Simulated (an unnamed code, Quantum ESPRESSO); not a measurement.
# honeycomb SnTe, layer by layer, part 2 of 8

Aim: screening, gap and ionisation potential of honeycomb SnTe against the number of layers.

Quantum ESPRESSO 7.5; plane-wave DFT, PBE, GBRV ultrasoft pseudopotentials; geometry by the unnamed code with PAW datasets.

So far: Starting point; Relaxation with the unnamed code, 1 layer.

**3. Ground state, 1 layer: no field**

The zero-field run is the reference. tefield and dipfield are on already, so that all runs share k-points and boundary.

Level of this step: plane-wave DFT, PBE, GBRV ultrasoft pseudopotentials (Quantum ESPRESSO 7.5).

Contents of n1.f0.in:

```
&control
  prefix = 'n1.f0'
  outdir = './out'
  pseudo_dir = './pseudo'
  calculation = 'scf'
  tprnfor = .true.
  tefield = .true.
  dipfield = .true.
/
&system
  ibrav = 0
  nat = 2
  ntyp = 2
  ecutwfc = 40
  ecutrho = 200
  occupations = 'smearing'
  smearing = 'fd'
  degauss = 0.004
  edir = 3
  emaxpos = 0.97
  eopreg = 0.04
  eamp = 0.0
  nbnd = 14
/
&electrons
  conv_thr = 1e-09
  mixing_beta = 0.4
  electron_maxstep = 120
  mixing_mode = 'plain'
/
ATOMIC_SPECIES
  Te  127.6000  te_pbe_v1.uspp.F.UPF
  Sn  118.7100  sn_pbe_v1.4.uspp.F.UPF
CELL_PARAMETERS angstrom
  4.18419573113321 -0.00000000000000 0.00000000000000
  -2.09209786556660 3.62361979756776 -0.00000000000000
  0.00000000000000 -0.00000000000000 18.69000000000000
ATOMIC_POSITIONS crystal
  Te  0.666666666667 0.333333333333 0.454969784462
  Sn  0.333333333333 0.666666666667 0.545030215538
K_POINTS automatic
  6 6 1 0 0 0
```

Command:

```sh
OMP_NUM_THREADS=1 mpirun -n 4 pw.x -nk 2 -in n1.f0.in > n1.f0.out
```

What it wrote:

```text
Program PWSCF v.7.5 starts
[citation notice left out]

     Parallel version (MPI & OpenMP), running on       4 processor cores
     Number of MPI processes:                 4
     Threads/MPI process:                     1

     MPI processes distributed on     1 nodes
[...]
Current dimensions of program PWSCF are:
     Max number of different atomic species (ntypx) = 10
     Max number of k-points (npk) =  40000
     Max angular momentum in pseudopotentials (lmaxx) =  4
     Presently no symmetry can be used with electric field

     K-points division:     npool     =       2
     R & G space division:  proc/nbgrp/npool/nimage =       2
     Subspace diagonalization in iterative solution of the eigenvalue problem:
     a serial algorithm will be used

     Parallelization info
     --------------------
     sticks:   dense  smooth     PW     G-vecs:    dense   smooth      PW
     Min         428     342    105                45652    32627    5791
     Max         431     343    106                45653    32628    5804
     Sum         859     685    211                91305    65255   11595

     Using Slab Decomposition

     bravais-lattice index     =            0
     lattice parameter (alat)  =       7.9070  a.u.
     unit-cell volume          =    1912.3198 (a.u.)^3
     number of atoms/cell      =            2
     number of atomic types    =            2
     number of electrons       =        20.00
     number of Kohn-Sham states=           14
     kinetic-energy cutoff     =      40.0000  Ry
     charge density cutoff     =     200.0000  Ry
     scf convergence threshold =      1.0E-09
     mixing beta               =       0.4000
     number of iterations used =            8  plain     mixing
     Exchange-correlation=  SLA  PW   PBX  PBC
                           (   1   4   3   4   0   0   0)

     celldm(1)=   7.906984  celldm(2)=   0.000000  celldm(3)=   0.000000
     celldm(4)=   0.000000  celldm(5)=   0.000000  celldm(6)=   0.000000

     crystal axes: (cart. coord. in units of alat)
               a(1) = (   1.000000  -0.000000   0.000000 )
               a(2) = (  -0.500000   0.866025  -0.000000 )
               a(3) = (   0.000000  -0.000000   4.466808 )

     reciprocal axes: (cart. coord. in units 2 pi/alat)
               b(1) = (  1.000000  0.577350  0.000000 )
               b(2) = (  0.000000  1.154701  0.000000 )
               b(3) = (  0.000000  0.000000  0.223874 )

     PseudoPot. # 1 for Te read from file:
     ./pseudo/te_pbe_v1.uspp.F.UPF
     Pseudo is Ultrasoft + core correction, Zval =  6.0
     Generated by new atomic code, or converted to UPF format
     Using radial grid of  891 points,  5 beta functions with:
                l(1) =   0
                l(2) =   0
                l(3) =   1
                l(4) =   1
                l(5) =   2
     Q(r) pseudized with  6 coefficients,  rinner =    1.800   1.800   1.800
                                                       1.800   1.800

     PseudoPot. # 2 for Sn read from file:
     ./pseudo/sn_pbe_v1.4.uspp.F.UPF
     Pseudo is Ultrasoft + core correction, Zval = 14.0
     Generated by new atomic code, or converted to UPF format
     Using radial grid of  891 points,  6 beta functions with:
                l(1) =   0
                l(2) =   0
                l(3) =   1
                l(4) =   1
                l(5) =   2
                l(6) =   2
     Q(r) pseudized with  8 coefficients,  rinner =    1.350   1.350   1.350
                                                       1.350   1.350

     atomic species   valence    mass     pseudopotential
     Te                6.00   127.60000     Te( 1.00)
     Sn               14.00   118.71000     Sn( 1.00)

     No symmetry found

   Cartesian axes

     site n.     atom                  positions (alat units)
         1        Te     tau(   1) = (   0.5000000   0.2886751   2.0322628  )
         2        Sn     tau(   2) = (  -0.0000000   0.5773503   2.4345455  )

     number of k points=    20  Fermi-Dirac smearing, width (Ry)=  0.0040
                       cart. coord. in units 2pi/alat
        k(    1) = (   0.0000000   0.0000000   0.0000000), wk =   0.0555556
        k(    2) = (   0.0000000   0.1924501   0.0000000), wk =   0.1111111
        k(    3) = (   0.0000000   0.3849002   0.0000000), wk =   0.1111111
        k(    4) = (   0.0000000  -0.5773503   0.0000000), wk =   0.0555556
        k(    5) = (   0.1666667   0.0962250   0.0000000), wk =   0.1111111
        k(    6) = (   0.1666667   0.2886751   0.0000000), wk =   0.1111111
        k(    7) = (   0.1666667   0.4811252   0.0000000), wk =   0.1111111
        k(    8) = (   0.1666667  -0.4811252   0.0000000), wk =   0.1111111
        k(    9) = (   0.1666667  -0.2886751   0.0000000), wk =   0.1111111
        k(   10) = (   0.1666667  -0.0962250   0.0000000), wk =   0.1111111
[...]
k(   20) = (  -0.5000000  -0.8660254   0.0000000), wk =   0.0555556

     Dense  grid:    91305 G-vectors     FFT dimensions: (  36,  36, 160)

     Smooth grid:    65255 G-vectors     FFT dimensions: (  32,  32, 144)

     Initial potential from superposition of free atoms

     starting charge      18.9997, renormalised to      20.0000

     negative rho (up, down):  2.431E-04 0.000E+00

     Adding external electric field

     Computed dipole along edir(3) :
        Dipole                1.0040 Ry au,          2.5520 Debye
        Dipole field          0.0066 Ry au,

        Potential amp.       -0.4474 Ry
        Total length         33.9062 bohr

     Starting wfcs are   13 randomized atomic wfcs +    1 random wfcs

     Self-consistent Calculation

     iteration #  1     ecut=    40.00 Ry     beta= 0.40
     Davidson diagonalization with overlap
     ethr =  1.00E-02,  avg # of iterations =  8.8

     negative rho (up, down):  6.303E-05 0.000E+00

     Adding external electric field

     Computed dipole along edir(3) :
        Dipole               -1.1435 Ry au,         -2.9064 Debye
        Dipole field         -0.0075 Ry au,

        Potential amp.        0.5096 Ry
        Total length         33.9062 bohr

     total energy              =    -185.39768122 Ry
     estimated scf accuracy    <       1.23715505 Ry

     iteration #  2     ecut=    40.00 Ry     beta= 0.40
[...]
negative rho (up, down):  2.906E-05 0.000E+00

[...]
Dipole                0.2081 Ry au,          0.5289 Debye
[...]
total energy              =    -185.47752921 Ry
     estimated scf accuracy    <       1.89242721 Ry

     iteration #  3     ecut=    40.00 Ry     beta= 0.40
[...]
negative rho (up, down):  1.012E-05 0.000E+00

[...]
Dipole                0.0645 Ry au,          0.1638 Debye
[...]
total energy              =    -185.75054322 Ry
     estimated scf accuracy    <       0.07155434 Ry

     iteration #  4     ecut=    40.00 Ry     beta= 0.40
[...]
negative rho (up, down):  1.442E-05 0.000E+00

[...]
Dipole                0.0583 Ry au,          0.1482 Debye
[...]
total energy              =    -185.76019976 Ry
     estimated scf accuracy    <       0.00466003 Ry

     iteration #  5     ecut=    40.00 Ry     beta= 0.40
[...]
negative rho (up, down):  2.789E-05 0.000E+00

[...]
Dipole                0.0805 Ry au,          0.2047 Debye
[...]
total energy              =    -185.76145345 Ry
     estimated scf accuracy    <       0.00062107 Ry

     iteration #  6     ecut=    40.00 Ry     beta= 0.40
[...]
negative rho (up, down):  4.217E-05 0.000E+00

[...]
Dipole                0.0878 Ry au,          0.2231 Debye
[...]
total energy              =    -185.76158619 Ry
     estimated scf accuracy    <       0.00006491 Ry

     iteration #  7     ecut=    40.00 Ry     beta= 0.40
[...]
negative rho (up, down):  4.892E-05 0.000E+00

[...]
Dipole                0.0849 Ry au,          0.2157 Debye
[...]
total energy              =    -185.76159912 Ry
     estimated scf accuracy    <       0.00001137 Ry

     iteration #  8     ecut=    40.00 Ry     beta= 0.40
[...]
negative rho (up, down):  4.919E-05 0.000E+00

[...]
Dipole                0.0875 Ry au,          0.2224 Debye
[...]
total energy              =    -185.76159496 Ry
     estimated scf accuracy    <       0.00002855 Ry

     iteration #  9     ecut=    40.00 Ry     beta= 0.40
[...]
negative rho (up, down):  5.008E-05 0.000E+00

[...]
Dipole                0.0875 Ry au,          0.2223 Debye
[...]
total energy              =    -185.76160235 Ry
     estimated scf accuracy    <       0.00000038 Ry

     iteration # 10     ecut=    40.00 Ry     beta= 0.40
[...]
negative rho (up, down):  5.105E-05 0.000E+00

[...]
Dipole                0.0870 Ry au,          0.2210 Debye
[...]
total energy              =    -185.76160213 Ry
     estimated scf accuracy    <       0.00000054 Ry

     iteration # 11     ecut=    40.00 Ry     beta= 0.40
[...]
negative rho (up, down):  5.145E-05 0.000E+00

[...]
Dipole                0.0872 Ry au,          0.2216 Debye
[...]
total energy              =    -185.76160230 Ry
     estimated scf accuracy    <       0.00000007 Ry

     iteration # 12     ecut=    40.00 Ry     beta= 0.40
[...]
negative rho (up, down):  5.169E-05 0.000E+00

[...]
Dipole                0.0872 Ry au,          0.2216 Debye
[...]
total energy              =    -185.76160231 Ry
     estimated scf accuracy    <          3.8E-09 Ry

     iteration # 13     ecut=    40.00 Ry     beta= 0.40
[...]
negative rho (up, down):  5.204E-05 0.000E+00

[...]
Dipole                0.0872 Ry au,          0.2217 Debye
[...]
End of self-consistent calculation

          k = 0.0000 0.0000 0.0000 (  8069 PWs)   bands (ev):

   -23.1919 -23.1919 -23.1378 -23.1378 -23.1240 -13.6639  -8.0486  -2.8077
    -2.5682  -2.5682  -0.4541   1.1569   1.1569   2.1119

          k = 0.0000 0.1925 0.0000 (  8136 PWs)   bands (ev):

   -23.1933 -23.1876 -23.1407 -23.1383 -23.1214 -13.4435  -8.0336  -3.9774
    -2.9500  -2.6814  -0.1268   1.1442   1.4569   2.4652

          k = 0.0000 0.3849 0.0000 (  8166 PWs)   bands (ev):

   -23.1964 -23.1788 -23.1462 -23.1394 -23.1162 -12.8950  -8.3355  -5.0092
    -3.5229  -2.9508  -0.6629   1.0426   1.5992   3.1515

          k = 0.0000-0.5774 0.0000 (  8174 PWs)   bands (ev):

   -23.1981 -23.1745 -23.1489 -23.1398 -23.1135 -12.5243  -8.7598  -4.9651
    -3.7551  -3.4857  -0.4508   0.5129   1.5487   3.0368

          k = 0.1667 0.0962 0.0000 (  8136 PWs)   bands (ev):

   -23.1933 -23.1876 -23.1407 -23.1383 -23.1214 -13.4435  -8.0336  -3.9774
    -2.9500  -2.6814  -0.1268   1.1442   1.4569   2.4652

          k = 0.1667 0.2887 0.0000 (  8168 PWs)   bands (ev):

   -23.1941 -23.1824 -23.1443 -23.1396 -23.1176 -13.0526  -8.1752  -4.6935
    -3.9481  -2.6990   0.0086   0.9367   1.5837   3.0129

[...]
the Fermi energy is    -1.6321 ev

!    total energy              =    -185.76160231 Ry
     estimated scf accuracy    <          6.1E-10 Ry
     smearing contrib. (-TS)   =      -0.00000000 Ry
     internal energy E=F+TS    =    -185.76160231 Ry

     The total energy is F=E-TS. E is the sum of the following terms:
     one-electron contribution =    -446.90271131 Ry
     hartree contribution      =     228.37683613 Ry
     xc contribution           =     -57.34121239 Ry
     ewald contribution        =      90.10543525 Ry
     electric field correction =       0.00005001 Ry

     convergence has been achieved in  13 iterations

     negative rho (up, down):  5.204E-05 0.000E+00

     Forces acting on atoms (cartesian axes, Ry/au):

     atom    1 type  1   force =     0.00000150   -0.00000056   -0.00046156
     atom    2 type  2   force =    -0.00000150    0.00000056    0.00046156

     Total force =     0.000653     Total SCF correction =     0.000108
     SCF correction compared to forces is large: reduce conv_thr to get better values

[...]
=------------------------------------------------------------------------------=
   JOB DONE.
=------------------------------------------------------------------------------=
[key lines of the parts left out:]
Dipole field          0.0006 Ry au,
```

Numbers from this step:

```
free energy                          : -2527.4154 eV
Fermi energy                         : -1.632 eV
dipole along the normal              : 0.04616 e·Å
valence top, on the run's zero       : -2.568 eV
conduction bottom, on the run's zero : -0.6629 eV
gap by band count                    : 1.905 eV
```

The run needed 13 iterations to bring the estimated error under 1e-09 Ry; the largest force on any atom, held or free, is 0.01 eV/Å.

**4. Potential by pp.x, 1 layer**

plot_num = 11 writes the bare and Hartree potential. It leaves out exchange and correlation, which fade slowly, so it flattens close to the surface.

Contents of n1.f0.pot.in:

```
&inputpp
  prefix = 'n1.f0'
  outdir = './out'
  filplot = 'n1.f0.pot.dat'
  plot_num = 11
/
```

Command:

```sh
OMP_NUM_THREADS=1 mpirun -n 4 pp.x -in n1.f0.pot.in > n1.f0.pot.out
```

What it wrote:

```text
[banner, memory and clock lines left out]
Program POST-PROC v.7.5 starts

          URL

     ./out/n1.f0.save/

     IMPORTANT: XC functional enforced from input :
     Exchange-correlation= PBE
                           (   1   4   3   4   0   0   0)
     Any further DFT definition will be discarded
     Please, verify this is what you really want

     negative rho (up, down):  5.204E-05 0.000E+00

     Adding external electric field

     Computed dipole along edir(3) :
        Dipole                0.0872 Ry au,          0.2217 Debye
        Dipole field          0.0006 Ry au,

        Potential amp.       -0.0389 Ry
        Total length         33.9062 bohr

     Calling punch_plot, plot_num =  11

     Adding external electric field

     Computed dipole along edir(3) :
        Dipole                0.0872 Ry au,          0.2217 Debye
        Dipole field          0.0006 Ry au,

        Potential amp.       -0.0389 Ry
        Total length         33.9062 bohr

     Writing data to file  n1.f0.pot.dat
     Message from routine chdens:
     namelist plot not found or invalid, exiting
```

Numbers from this step:

| Quantity | Value |
| --- | --- |
| slope of the potential above | 1.61e-4 eV/Å |
| upper vacuum line continued to the top atoms, over the valence top | 5.009 eV |
| slope of the potential below | -6.02e-5 eV/Å |
| lower vacuum line continued to the bottom atoms, over the valence top | 5.561 eV |
| vacuum level at the upper face over the valence top of the mesh | 5.010 eV |
| vacuum level at the lower face over the valence top of the mesh | 5.561 eV |

Electrostatic potential energy of an electron, with the sawtooth; zero at the highest filled level of the SCF mesh. Table of potential energy, planar mean by z:

```
z (Å)  potential energy, planar mean (eV)
    0                                5.42
    1                                5.56
    2                                5.56
    3                                5.56
    4                                5.56
    5                                5.56
    6                                5.51
    7                                4.82
    8                                9.33
    9                                7.77
   10                               -7.97
   11                               0.102
   12                                4.60
   13                                4.98
   14                                5.01
   15                                5.01
   16                                5.01
   17                                5.01
   18                                5.01
```

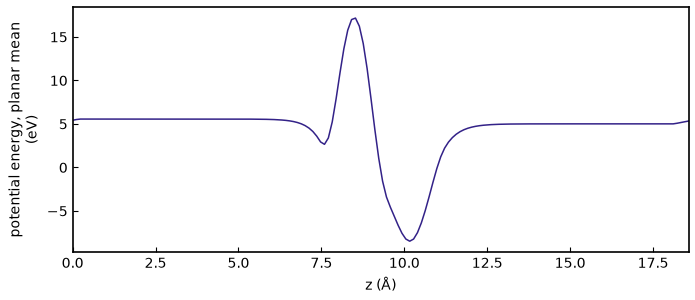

Potential energy, planar mean against z.

**5. SCF with pw.x, 1 layer: field 0.1 V/Å**

eamp is the field in Hartree atomic units (1 a.u. = 51.42 V/Å). With dipfield on, it is the field in the vacuum beside an isolated sheet. The run starts from the density of the one before.

n1.f1.in, as its differences from the input of step 3:

```diff
@@ -1,3 +1,3 @@
 &control
-  prefix = 'n1.f0'
+  prefix = 'n1.f1'
   outdir = './out'
@@ -21,3 +21,3 @@
   eopreg = 0.04
-  eamp = 0.0
+  eamp = 0.00194469
   nbnd = 14
@@ -29,2 +29,3 @@
   mixing_mode = 'plain'
+  startingpot = 'file'
 /
```

Command:

```sh
cp -r out/n1.f0.save out/n1.f1.save
OMP_NUM_THREADS=1 mpirun -n 4 pw.x -nk 2 -in n1.f1.in > n1.f1.out
```

What it wrote:

```text
[banner, memory and clock lines left out]
Program PWSCF v.7.5 starts
[...]
number of electrons       =        20.00
     number of Kohn-Sham states=           14
     kinetic-energy cutoff     =      40.0000  Ry
     charge density cutoff     =     200.0000  Ry
[...]
number of k points=    20  Fermi-Dirac smearing, width (Ry)=  0.0040
[...]
Dense  grid:    91305 G-vectors     FFT dimensions: (  36,  36, 160)
[...]
The initial density is read from file :
[...]
negative rho (up, down):  5.204E-05 0.000E+00
[...]
Starting wfcs are   13 randomized atomic wfcs +    1 random wfcs
[...]
negative rho (up, down):  5.223E-05 0.000E+00
[...]
estimated scf accuracy    <       0.00649317 Ry
[...]
negative rho (up, down):  5.175E-05 0.000E+00
[...]
estimated scf accuracy    <       0.03244052 Ry
[...]
negative rho (up, down):  5.179E-05 0.000E+00
[...]
estimated scf accuracy    <       0.00001187 Ry
[...]
negative rho (up, down):  5.198E-05 0.000E+00
[...]
estimated scf accuracy    <       0.00001252 Ry
[...]
negative rho (up, down):  5.221E-05 0.000E+00
[...]
estimated scf accuracy    <       0.00000093 Ry
[...]
negative rho (up, down):  5.234E-05 0.000E+00
[...]
estimated scf accuracy    <       0.00000011 Ry
[...]
negative rho (up, down):  5.238E-05 0.000E+00
[...]
estimated scf accuracy    <       0.00000002 Ry
[...]
negative rho (up, down):  5.237E-05 0.000E+00
[...]
estimated scf accuracy    <       0.00000002 Ry
[...]
negative rho (up, down):  5.237E-05 0.000E+00
[...]
estimated scf accuracy    <          2.3E-09 Ry
[...]
negative rho (up, down):  5.237E-05 0.000E+00
[...]
Computed dipole along edir(3) :
        Dipole                0.1585 Ry au,          0.4028 Debye
        Dipole field          0.0010 Ry au,
        E field amplitude [Ha a.u.]:  1.9447E-03
        Potential amp.        0.0613 Ry
        Total length         33.9062 bohr
[...]
the Fermi energy is    -1.6099 ev
!    total energy              =    -185.76207994 Ry
     estimated scf accuracy    <          7.3E-11 Ry
     smearing contrib. (-TS)   =      -0.00000000 Ry
     internal energy E=F+TS    =    -185.76207994 Ry
[...]
one-electron contribution =    -446.87364076 Ry
     hartree contribution      =     228.34875671 Ry
     xc contribution           =     -57.34217983 Ry
     ewald contribution        =      90.10543525 Ry
     electric field correction =      -0.00045133 Ry
     convergence has been achieved in  10 iterations
     negative rho (up, down):  5.237E-05 0.000E+00
[...]
Total force =     0.001249     Total SCF correction =     0.000049
[...]
```

Numbers from this step:

| Quantity | Value |
| --- | --- |
| free energy | -2527.4219 eV |
| Fermi energy | -1.610 eV |
| dipole along the normal | 0.08386 e·Å |
| valence top, on the run's zero | -2.549 eV |
| conduction bottom, on the run's zero | -0.6379 eV |
| gap by band count | 1.911 eV |

**6. Electrostatic potential, 1 layer**

Contents of n1.f1.pot.in:

```
&inputpp
  prefix = 'n1.f1'
  outdir = './out'
  filplot = 'n1.f1.pot.dat'
  plot_num = 11
/
```

Command:

```sh
OMP_NUM_THREADS=1 mpirun -n 4 pp.x -in n1.f1.pot.in > n1.f1.pot.out
```

Numbers from this step:

* slope of the potential above: 0.1001 eV/Å
* upper vacuum line continued to the top atoms, over the valence top: 4.862 eV
* slope of the potential below: 0.09992 eV/Å
* lower vacuum line continued to the bottom atoms, over the valence top: 5.694 eV

The slope in the vacuum is 0.100 eV/Å for an applied 0.10 V/Å, as it should be.

(Part 2 of 8 ends here.)

[Logs are printed without paths, hosts, clocks, repeated set-up lines and the standing remarks that a program may print on its own settings, such as how far it seeks lower states.]

[Hosts, paths, dates, database ids (printed as entryN), source tags and the programs' standing remarks are cut or masked in the printed files.]

[Maps of the electrostatic potential energy from the unnamed code leave out the sawtooth potential of an applied field or a dipole correction, so their vacuum need not be flat; planar profiles and work functions include it.]
